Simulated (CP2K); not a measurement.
# BLYP-D3(0)/TZVP-GTH (core potential, ngrids 4) run of SiHCl3 (trichlorosilane)

What is the energy difference between two shapes of SiHCl3 (trichlorosilane) at BLYP-D3(0)/TZVP-GTH (core potential, ngrids 4)? 

The results are computed with CP2K 2026.2.

2 further runs of the same task are left out: 2 that didn't finish. Runs told in other sessions of the task aren't counted.

## Step 1: The structure to begin with

The species is SiHCl3 (5 atoms), meant as a singlet with charge 0. SMILES: `Cl[SiH](Cl)Cl`. Geometry: relaxed at PBE0-D4/def2-TZVP.

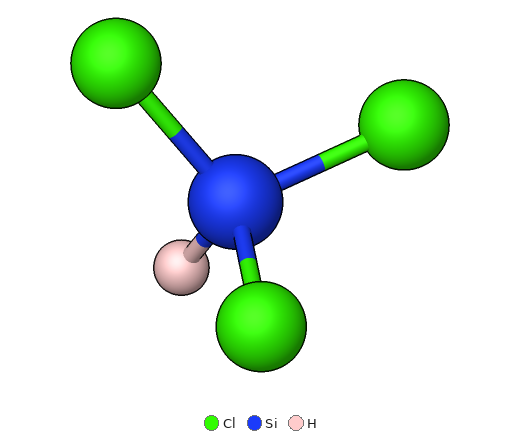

Viewed from a chosen angle; chlorine green, silicon blue, hydrogen pink.

## Step 2: Energy and one-electron properties at BLYP-D3(0)/TZVP-GTH (core potential, ngrids 4)

File mol.inp:

```
&FORCE_EVAL
    METHOD Quickstep
    &DFT
        BASIS_SET_FILE_NAME GTH_BASIS_SETS
        POTENTIAL_FILE_NAME GTH_POTENTIALS
        ! Quickstep
        &QS
            METHOD GAPW_XC
            EPS_DEFAULT 1.0E-10
        &END QS
        ! real-space grids
        &MGRID
            CUTOFF 280
            REL_CUTOFF 40
            NGRIDS 4
        &END MGRID
        ! isolated system
        &POISSON
            PERIODIC NONE
            POISSON_SOLVER WAVELET
        &END POISSON
        &SCF
            SCF_GUESS ATOMIC
            EPS_SCF 1.0E-07
            MAX_SCF 100
            ADDED_MOS 5
            &DIAGONALIZATION
                ALGORITHM STANDARD
            &END DIAGONALIZATION
            &MIXING
                METHOD BROYDEN_MIXING
                ALPHA 0.3
                NBUFFER 8
            &END MIXING
        &END SCF
        &XC
            &XC_FUNCTIONAL
                &GGA_X_B88
                &END GGA_X_B88
                &GGA_C_LYP
                &END GGA_C_LYP
            &END XC_FUNCTIONAL
            &VDW_POTENTIAL
                POTENTIAL_TYPE PAIR_POTENTIAL
                &PAIR_POTENTIAL
                    TYPE DFTD3
                    PARAMETER_FILE_NAME dftd3.dat
                    REFERENCE_FUNCTIONAL BLYP
                    R_CUTOFF 15
                &END PAIR_POTENTIAL
            &END VDW_POTENTIAL
        &END XC
        &LOCALIZE
            METHOD CRAZY
            OPERATOR BERRY
            EPS_LOCALIZATION 1.0E-5
            ! extra output
            &PRINT
                &WANNIER_CENTERS
                    IONS+CENTERS T
                    FILENAME =centres.xyz
                &END WANNIER_CENTERS
                &WANNIER_SPREADS
                    FILENAME =spreads.txt
                &END WANNIER_SPREADS
            &END PRINT
        &END LOCALIZE
        ! extra output
        &PRINT
            &MOMENTS
                PERIODIC F
                REFERENCE COM
                MAX_MOMENT 2
            &END MOMENTS
            &MO ON
                ENERGIES T
                OCCUPATION_NUMBERS T
                NDIGITS 6
                &EACH
                    QS_SCF 0
                &END EACH
                ADD_LAST NUMERIC
            &END MO
            &HIRSHFELD OFF
            &END HIRSHFELD
            &EEQ_CHARGES ON
            &END EEQ_CHARGES
            &KINETIC_ENERGY ON
            &END KINETIC_ENERGY
        &END PRINT
    &END DFT
    &SUBSYS
        ! vacuum box
        &CELL
            ABC 10.1 10.1 10.1
            PERIODIC NONE
        &END CELL
        &COORD
            Cl     1.690930    -0.571430     0.891880
            Si    -0.081300    -0.012690     0.075440
            Cl     0.017700     1.933700    -0.491290
            Cl    -0.476020    -1.170520    -1.544190
            H     -1.151310    -0.179060     1.068150
        &END COORD
        &TOPOLOGY
            &CENTER_COORDINATES
            &END CENTER_COORDINATES
        &END TOPOLOGY
        &KIND Cl
            BASIS_SET TZVP-GTH-q7
            POTENTIAL GTH-BLYP-q7
        &END KIND
        &KIND Si
            BASIS_SET TZVP-GTH-q4
            POTENTIAL GTH-BLYP-q4
        &END KIND
        &KIND H
            BASIS_SET TZVP-GTH-q1
            POTENTIAL GTH-BLYP-q1
        &END KIND
    &END SUBSYS
    ! extra output
    &PRINT
        &FORCES ON
        &END FORCES
    &END PRINT
&END FORCE_EVAL

&GLOBAL
    PROJECT_NAME mol
    RUN_TYPE ENERGY_FORCE
    PRINT_LEVEL MEDIUM
&END GLOBAL
```

The run is started by

```sh
$ OMP_NUM_THREADS=1 cp2k.psmp mol.inp > mol.out
```

Standard output:

```text
CP2K| version string:                                       CP2K version 2026.2
 CP2K| Input file name                                                   mol.inp

 GLOBAL| Basis set file name                                      GTH_BASIS_SETS
 GLOBAL| Potential file name                                      GTH_POTENTIALS
 GLOBAL| Coordinate file name                                      __STD_INPUT__
 GLOBAL| Method name                                                        CP2K
 GLOBAL| Project name                                                        mol
 GLOBAL| Run type                                                   ENERGY_FORCE
 GLOBAL| FFT library                                                       FFTW3
 GLOBAL| Diagonalization library                                       ScaLAPACK
 GLOBAL| Global print level                                               MEDIUM
 GLOBAL| Total number of message passing processes                             1
 GLOBAL| Number of threads for this process                                    1
 GLOBAL| CPU model name                                                  UNKNOWN

 CELL| Volume [angstrom^3]:                                          1030.301000
 CELL| Vector a [angstrom]:      10.100     0.000     0.000   |a| =    10.100000
 CELL| Vector b [angstrom]:       0.000    10.100     0.000   |b| =    10.100000
 CELL| Vector c [angstrom]:       0.000     0.000    10.100   |c| =    10.100000
 CELL| Angle (b,c), alpha [degree]:                                    90.000000
 CELL| Angle (a,c), beta  [degree]:                                    90.000000
 CELL| Angle (a,b), gamma [degree]:                                    90.000000
 CELL| Numerically orthorhombic:                                             YES
 CELL| Periodicity                                                          NONE

 GENERATE|  Preliminary Number of Bonds generated:                             0
 GENERATE|  Achieved consistency in connectivity generation.

 DFT| Spin restricted Kohn-Sham (RKS) calculation                            RKS
 DFT| Multiplicity                                                             1
 DFT| Number of spin states                                                    1
 DFT| Charge                                                                   0
 DFT| Self-interaction correction (SIC)                                       NO
 DFT| Cutoffs: density                                              1.000000E-10
 DFT|          gradient                                             1.000000E-10
 DFT|          tau                                                  1.000000E-10
 DFT|          cutoff_smoothing_range                               0.000000E+00
 DFT| XC density smoothing                                                  NONE
 DFT| XC derivatives                                                          PW

 FUNCTIONAL| GGA_X_B88:
 FUNCTIONAL| {scale=1.000, spin-unpolarized}
 FUNCTIONAL| GGA_C_LYP:
 FUNCTIONAL| {scale=1.000, spin-unpolarized}

 vdW POTENTIAL|                                                   Pair Potential
 vdW POTENTIAL|          DFT-D3 (Version 3.1)
 vdW POTENTIAL|          Potential Form: S. Grimme et al, JCP 132: 154104 (2010)
 vdW POTENTIAL|          Zero Damping
 vdW POTENTIAL|          Cutoff Radius [Bohr]:                             28.35
 vdW POTENTIAL|          s6 Scaling Factor:                               1.0000
 vdW POTENTIAL|          sr6 Scaling Factor:                              1.0940
 vdW POTENTIAL|          s8 Scaling Factor:                               1.6820
 vdW POTENTIAL|          Cutoff for CN calculation:                   0.1000E-05

 QS| Method:                                                             GAPW_XC
 QS| Density plane wave grid type                        NON-SPHERICAL FULLSPACE
 QS| Number of grid levels:                                                    4
 QS| Density cutoff [a.u.]:                                                140.0
 QS| Multi grid cutoff [a.u.]: 1) grid level                               140.0
 QS|                           2) grid level                                46.7
 QS|                           3) grid level                                15.6
 QS|                           4) grid level                                 5.2
 QS| Grid level progression factor:                                          3.0
 QS| Relative density cutoff [a.u.]:                                        20.0
 QS| Interaction thresholds: eps_pgf_orb:                                1.0E-05
 QS|                         eps_filter_matrix:                          0.0E+00
 QS|                         eps_core_charge:                            1.0E-12
 QS|                         eps_rho_gspace:                             1.0E-10
 QS|                         eps_rho_rspace:                             1.0E-10
 QS|                         eps_gvg_rspace:                             1.0E-05
 QS|                         eps_ppl:                                    1.0E-02
 QS|                         eps_ppnl:                                   1.0E-07
 QS| GAPW_XC|      One center basis from orbital basis primitives
 QS| GAPW_XC|                eps_fit:                                    1.0E-04
 QS| GAPW_XC|                eps_iso:                                    1.0E-12
 QS| GAPW_XC|                eps_svd:                                    1.0E-08
 QS| GAPW_XC|atom-r-grid: quadrature:                 GC_LOG
 QS| GAPW_XC|   atom-s-grid:  max l :                                          4

 ATOMIC KIND INFORMATION

[... 151 lines left out ...]
  Step     Update method      Time    Convergence         Total energy    Change
[... 41 lines left out ...]
  *** SCF run converged in    39 steps ***
[... 8 lines left out ...]
  Core Hamiltonian energy:                                     26.14127190969894
  Hartree energy:                                              47.44748732221082
  Exchange-correlation energy:                                -10.18580056739328
  Dispersion energy:                                           -0.00528554998852
[... 3 lines left out ...]
  Total energy:                                               -49.42137749005065
[... 6 lines left out ...]
 MO|      3              -0.769821             -20.947894               2.000000
[... 14 lines of this table left out ...]
 MO|     18               0.032921               0.895826               0.000000
 MO| Sum:                                                              26.000000
 MO| E(Fermi):           -0.286676 a.u.         -7.800852 eV
 MO| Band gap:            0.241221 a.u.          6.563955 eV

 !-----------------------------------------------------------------------------!
                     Mulliken Population Analysis

 #  Atom  Element  Kind  Atomic population                           Net charge
       1     Cl       1          7.063900                             -0.063900
       2     Si       2          3.839746                              0.160254
       3     Cl       1          7.063878                             -0.063878
       4     Cl       1          7.063908                             -0.063908
       5     H        3          0.968568                              0.031432
 # Total charge                             26.000000                  0.000000

 !-----------------------------------------------------------------------------!
 EEQ| Molecular solver time[s]                                             0.000

 EEQ Charges (Parametrization 2019 (Molecules))

 #     Atom  Element     Kind            Atomic Charge
          1      Cl         1                  -0.0973
          2      Si         2                   0.1973
          3      Cl         1                  -0.0973
          4      Cl         1                  -0.0973
          5      H          3                   0.0945
  Electronic kinetic energy:                                  19.27296708613068

 ELECTRIC/MAGNETIC MOMENTS
  Reference Point [Bohr]              9.59486896      8.90936809      9.47185054
  Charges
    Electronic=    -26.00000000    Core=    26.00000000    Total=     0.00000000
  Dipoles are based on the traditional operator.
  Dipole moment [Debye]
    X= -0.6226110E+00 Y= -0.9701016E-01 Z=  0.5777330E+00  Total=      0.8548865
  Quadrupole moment [Debye*Angstrom]
                XX= -0.47534593E+02         XY=  0.17774207E+00         XZ= -0.10596186E+01
                YY= -0.48648782E+02         YZ= -0.16496970E+00         ZZ= -0.47693610E+02

 LOCALIZE| The spread relative to a set of orbitals is computed
 LOCALIZE| Orbitals to be localized: All orbitals
 LOCALIZE| If fractional occupation, fully occupied MOs are those
           within occupation tolerance of       0.00000001
 LOCALIZE| Spread defined by the Berry phase operator
 LOCALIZE| Optimal unitary transformation generated by Crazy angle algorithm
 LOCALIZE| maximum angle:       0.20000000
 LOCALIZE| scaling:       1.00000000
 LOCALIZE| use diag:F

 LOCALIZATION| Spin    1 The first     13 occupied orbitals are localized,
               with energies from    -0.804943 to    -0.286676 [a.u.].

 LOCALIZATION| Computing localization properties for OCCUPIED ORBITALS. Spin:  1
    Spread Functional     sum_in -w_i ln(|z_in|^2)    sum_in w_i(1-|z_in|^2)
                          sum_in w_i(1-|z_in|^2)/n
    Initial Spread (Berry) :               191.9081404222      144.4277351643
                                            11.1098257819
 CRAZY|   Iter            value        gradient   Max. eval       limit
 CRAZY|      1 2397.36014464736      0.8546E+03  0.1387E+01  0.2000E+00
 CRAZY|      2 1820.31431975723      0.5795E+03  0.1075E+01  0.2000E+00
 CRAZY|      3 1635.67481196466      0.1170E+03  0.8497E+00  0.2000E+00
[... 236 lines of this table left out ...]
 CRAZY|    240 1619.65125264702      0.9969E-05  0.1639E-06  0.2000E+00
    Localization  for spin   1 converged in    240 iterations
    Spread Functional     sum_in -w_i ln(|z_in|^2)    sum_in w_i(1-|z_in|^2)
                          sum_in w_i(1-|z_in|^2)/n
    Total Spread (Berry) :                  43.6479856724       41.0262455015
                                             3.1558650386

 ENERGY| Total FORCE_EVAL ( QS ) energy [hartree]            -49.421377197625475

 FORCES| Atomic forces [hartree/bohr]
 FORCES|   Atom     x               y               z               |f|
 FORCES|      1  1.95075186E-02 -6.42761382E-03  1.01180427E-02   2.28961195E-02
 FORCES|      2 -1.27334953E-02 -1.98540496E-03  1.18144900E-02   1.74833038E-02
 FORCES|      3  2.85167822E-04  2.22737482E-02 -5.80267876E-03   2.30189544E-02
 FORCES|      4 -5.35946964E-03 -1.34965317E-02 -1.78645770E-02   2.30222369E-02
 FORCES|      5 -1.81789049E-03 -2.88364524E-04  1.67151954E-03   2.48633414E-03
 FORCES| Sum    -1.18168985E-04  7.58331927E-05 -6.32034666E-05
 FORCES| Total atomic force                                       1.53978116E-04

 MEMORY| Estimated peak process memory [MiB]                                1002

 -------------------------------------------------------------------------------
 ----                             MULTIGRID INFO                            ----
 -------------------------------------------------------------------------------
 count for grid        1:          10534          cutoff [a.u.]          140.00
 count for grid        2:           8108          cutoff [a.u.]           46.67
 count for grid        3:           5092          cutoff [a.u.]           15.56
 count for grid        4:           1878          cutoff [a.u.]            5.19
 total gridlevel count  :          25612

 -------------------------------------------------------------------------------
 -                                                                             -
 -                                T I M I N G                                  -
 -                                                                             -
 -------------------------------------------------------------------------------
 SUBROUTINE                       CALLS  ASD         SELF TIME        TOTAL TIME
                                MAXIMUM       AVERAGE  MAXIMUM  AVERAGE  MAXIMUM
 CP2K                                 1  1.0    0.058    0.058   48.894   48.894
 qs_forces                            1  2.0    0.000    0.000   48.423   48.423
 qs_energies                          1  3.0    0.000    0.000   47.517   47.517
 scf_env_do_scf                       1  4.0    0.000    0.000   46.951   46.951
 scf_env_do_scf_inner_loop           39  5.0    0.003    0.003   46.951   46.951
 rebuild_ks_matrix                   40  6.9    0.000    0.000   35.800   35.800
 qs_ks_build_kohn_sham_matrix        40  7.9    0.005    0.005   35.800   35.800
 qs_ks_update_qs_env                 39  6.0    0.000    0.000   34.899   34.899
 fft_wrap_pw1pw2                   1159 10.7    0.019    0.019   23.301   23.301
 fft_wrap_pw1pw2_140                679 11.9    0.135    0.135   22.398   22.398
 qs_vxc_create                       40  8.9    0.001    0.001   19.911   19.911
 xc_vxc_pw_create                    40  9.9    0.237    0.237   19.911   19.911
 fft3d_s                           1160 12.7   14.474   14.474   14.485   14.485
 xc_rho_set_and_dset_create          40 10.9    0.163    0.163   13.203   13.203
 xc_functional_eval                 240 11.3    0.001    0.001    9.397    9.397
 -------------------------------------------------------------------------------

 -------------------------------------------------------------------------------
```

It also wrote centres.xyz:

```text
18
 Particles+Wannier centers. Iteration:1_0
 Cl         6.4711200000        4.0969800000        6.1799000000
 Si         4.6988900000        4.6557200000        5.3634600000
 Cl         4.7978900000        6.6021100000        4.7967300000
 Cl         4.3041700000        3.4978900000        3.7438300000
  H         3.6288800000        4.4893500000        6.3561700000
  X         4.8992867790       -3.3393361031       -4.9170326563
  X        -3.6810014202        4.3023922332       -3.5443344774
  X        -4.2396618845        4.2997655124       -4.2252925795
  X        -5.0084996130       -3.5152815684        4.4893163331
  X        -3.3442208620        4.2417847994       -4.2049569625
  X         4.7845738018       -4.1872814744        4.9780067830
  X        -3.7162137229        3.6746938879       -3.9164501686
  X         4.3820946498       -3.4713995800        4.6887240141
  X         3.8847929046        4.5271631962       -3.9811545359
  X         4.4656520178        3.9017317655        4.3066911714
  X         4.5913910571        3.6411353347        3.4619363257
  X         4.3593874026        3.1099741757        3.9276270423
  X         3.8958345214        3.6306175911        3.7040806163
```

Run time: 49 s. Hardware: 1 thread of Arm Neoverse V1, shared host; peak memory 1 GiB.

Atomic charges (e):

| atom | Mulliken |
| --- | --- |
| Cl1 | -0.064 |
| Si2 | +0.160 |
| Cl3 | -0.064 |
| Cl4 | -0.064 |
| H5 | +0.031 |

(Continued in part 2 of 2.)
